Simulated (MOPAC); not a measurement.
# SnH2ICl (SMILES [Cl][SnH2][I]) at PM6-D3H4

What is the vertical ionisation energy of SnH2ICl at PM6-D3H4? 

Program for the calculation: MOPAC 23.2.5.

1 further run of the same task is left out (set aside as unsound or not needed).

### 1 The molecule

SnH2ICl: 5 atoms, total charge 0, spin state singlet. As SMILES, `[Cl][SnH2][I]`. Geometry: optimised at PM6-D3H4.

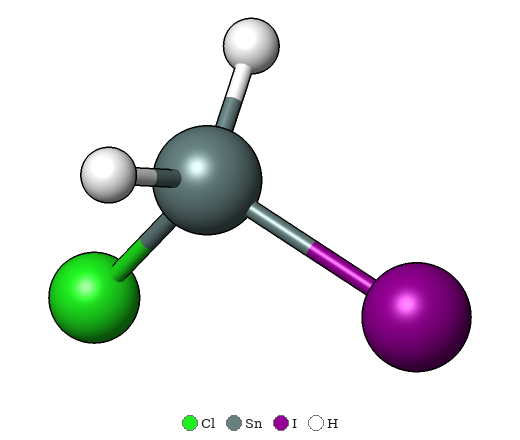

The structure, seen from a chosen angle (chlorine green, tin teal, iodine purple, hydrogen white).

### 2 The harmonic vibrations at PM6-D3H4

Contents of mol.mop:

```
FORCE THERMO PM6-D3H4 AUX(PRECISION=6) T=10M THREADS=1
ClH2ISn
[Cl][SnH2][I]
Cl -1.998880 1 0.767002 1 0.616091 1
Sn 0.048966 1 0.005782 1 -0.265789 1
I 1.522173 1 -0.888481 1 1.824481 1
H -0.377892 1 -1.301723 1 -1.253219 1
H 0.771449 1 1.394687 1 -0.910591 1
```

On the command line:

```console
$ mopac mol.mop
```

mol.out:

```text
MOPAC v23.2.5
PM6-D3H4 CALCULATION RESULTS
[...]
           Empirical Formula: H2 Cl Sn I  =     5 atoms
      MOLECULAR POINT GROUP   :   Cs
[...]
 DIPOLE           X         Y         Z       TOTAL
 POINT-CHG.     3.499    -3.870    -0.000     5.217
 HYBRID        -0.577     0.875    -0.000     1.048
 SUM            2.922    -2.995    -0.000     4.184
          GRADIENT NORM =   0.01710
[...]
          ZERO POINT ENERGY      11.053 KCAL/MOL
[...]
 FREQUENCY            86.65         Cl1 -- Sn2         +32.4% (120.5%)      2.1%
[...]
 FREQUENCY           214.55         Sn2 -- I 3         +49.4% (106.5%)     99.8%
[...]
 FREQUENCY           604.11         Sn2 -- H 5         +49.8% ( 64.1%)      0.0%
[...]
 FREQUENCY           696.32         Sn2 -- H 5         +49.9% ( 56.9%)      0.3%
[...]
 FREQUENCY          2432.13         Sn2 -- H 4         +50.0% ( 70.9%)     99.5%
[...]
 FREQUENCY          2454.16         Sn2 -- H 4         +50.0% ( 70.6%)     99.6%
[...]
   TEMP. (K)   PARTITION FUNCTION   H.O.F.    ENTHALPY  HEAT CAPACITY ENTROPY
                                   KCAL/MOL   CAL/MOLE    CAL/K/MOL  CAL/K/MOL
 298.00  VIB.     0.7843D+01                  1548.6317     9.9472     9.2897
         ROT.     0.5796D+06                   888.2803     2.9808    29.3512
         INT.     0.4546D+07                  2436.9120    12.9280    38.6408
         TRA.     0.4604D+28                  1480.4672     4.9680    42.8173
         TOT.                      -22.610    3917.3792    17.8960    81.4582
 200.00  VIB.     0.3317D+01                   686.7017     7.4008     5.8161
         ROT.     0.3187D+06                   596.1613     2.9808    28.1625
[...]
           FORCE CONSTANT IN CARTESIAN COORDINATES (Millidynes/A)
    ATOM   CHEMICAL       X               Y               Z
   NUMBER   SYMBOL  FORCE CONSTANT  FORCE CONSTANT  FORCE CONSTANT
      1      Cl        2.221762        0.108802        0.105864
      2      Sn        2.826696        3.012147        5.608837
      3       I        0.226141        1.600965        0.078728
      4       H        0.387315        0.784837        2.706356
      5       H        0.387326        0.784838        2.706344
[...]
 * JOB ENDED NORMALLY *
[...]
```

Run time: 0.12 s. Hardware: 1 thread of Arm Neoverse N1, shared host.

### 3 The doublet cation: a single-point energy at PM6-D3H4

Contents of run.mop:

```
PM6-D3H4 CHARGE=1 UHF 1SCF DISP AUX(PRECISION=6) T=10M THREADS=1
job ClH2ISn

Cl    -1.998880 +1     0.767002 +1     0.616091 +1
Sn     0.048966 +1     0.005782 +1    -0.265789 +1
I      1.522173 +1    -0.888481 +1     1.824481 +1
H     -0.377892 +1    -1.301723 +1    -1.253219 +1
H      0.771449 +1     1.394687 +1    -0.910591 +1
```

On the command line:

```console
$ mopac run.mop
```

run.out (excerpt; [...] marks lines left out):

```text
MOPAC v23.2.5
PM6-D3H4 CALCULATION RESULTS
[...]
           Empirical Formula: H2 Cl Sn I  =     5 atoms
      MOLECULAR POINT GROUP   :   Cs
[...]
     SCF FIELD WAS ACHIEVED
[...]
                              SUM =        193.11478 KCAL/MOL = FINAL HEAT OF FORMATION
          TOTAL ENERGY            =       -596.48653 EV
          ELECTRONIC ENERGY       =      -1203.09399 EV
          CORE-CORE REPULSION     =        606.60746 EV
          COSMO AREA              =        136.59 SQUARE ANGSTROMS
          COSMO VOLUME            =        131.21 CUBIC ANGSTROMS
          IONIZATION POTENTIAL    =         14.975548 EV
          ALPHA SOMO LUMO (EV)    =        -14.976 -6.781
          BETA  SOMO LUMO (EV)    =        -14.983 -8.809
          NO. OF ALPHA ELECTRONS  =         10
          NO. OF BETA  ELECTRONS  =          9
          MOLECULAR WEIGHT        =        283.0633         POINT GROUP:  Cs
[...]
                             CARTESIAN COORDINATES
   1   Cl       -1.998880000     0.767002000     0.616091000
   2   Sn        0.048966000     0.005782000    -0.265789000
   3    I        1.522173000    -0.888481000     1.824481000
   4    H       -0.377892000    -1.301723000    -1.253219000
   5    H        0.771449000     1.394687000    -0.910591000
           Empirical Formula: H2 Cl Sn I  =     5 atoms
      MOLECULAR POINT GROUP   :   Cs
[...]
              NET ATOMIC CHARGES AND DIPOLE CONTRIBUTIONS
  ATOM NO.   TYPE          CHARGE      No. of ELECS.   s-Pop       p-Pop       d-Pop
    1         Cl          -0.306216        7.3062     1.99766     5.30626     0.00229
    2         Sn           0.812276        3.1877     1.28745     1.90027
    3          I           0.392006        6.6080     1.97390     4.63128     0.00282
    4          H           0.050766        0.9492     0.94923
    5          H           0.051169        0.9488     0.94883
 DIPOLE           X         Y         Z       TOTAL
 POINT-CHG.     3.914    -1.315    -2.764     4.969
 HYBRID        -0.103    -0.111     1.268     1.277
 SUM            3.811    -1.426    -1.496     4.335
[...]
                    (S**2)  =    0.759001
[...]
 * JOB ENDED NORMALLY *
[...]
```

Run time: 0.08 s. Hardware: 1 thread of Arm Neoverse N1, shared host.

### 4 Summary of results

Level: PM6-D3H4.

```
                                          quantity           value
                run 2, PM6-D3H4: heat of formation  -22.6 kcal/mol
       run 2, PM6-D3H4: lowest harmonic wavenumber         87 cm⁻¹
      run 2, PM6-D3H4: highest harmonic wavenumber       2454 cm⁻¹
                run 2, PM6-D3H4: zero-point energy     46.2 kJ/mol
                      doublet cation: total energy    -21.92048 Eh
        doublet cation: HOMO energy (over α and β)       -14.98 eV
        doublet cation: LUMO energy (over α and β)        -8.81 eV
                 doublet cation: dispersion energy    -2.33 kJ/mol
                 doublet cation: heat of formation  193.1 kcal/mol
                              doublet cation: ⟨S²⟩           0.759
vertical ionisation energy (to the doublet cation)        9.355 eV
```

In words: The vertical ionisation energy comes to 9.35 eV (216 kcal/mol). All 9 modes (run 2, PM6-D3H4) are real, so the shape is a minimum at this level.
